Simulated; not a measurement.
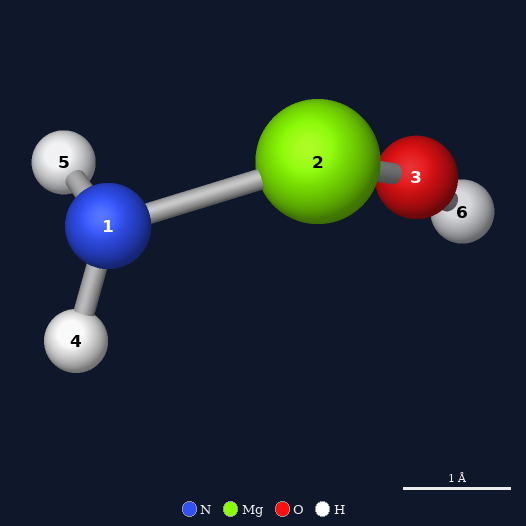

Simulated data, not a measurement (program: the program).

Geometry: atoms displaced at random (about 0.13 Å) from a stationary point of GFN2-xTB.

Which atoms are bonded, and how long are the bonds?

```json
{"bond": "N1–Mg2", "length (Å)": "2.087"}
{"bond": "N1–H4", "length (Å)": "1.144"}
{"bond": "N1–H5", "length (Å)": "1.080"}
{"bond": "Mg2–O3", "length (Å)": "1.610"}
{"bond": "O3–H6", "length (Å)": "0.946"}
```

Run time: the CCSD(T)/def2-TZVPP run behind this (6 atoms in its input) took 57 s (wall time) on 4 threads (processor not recorded). The program was a development build.
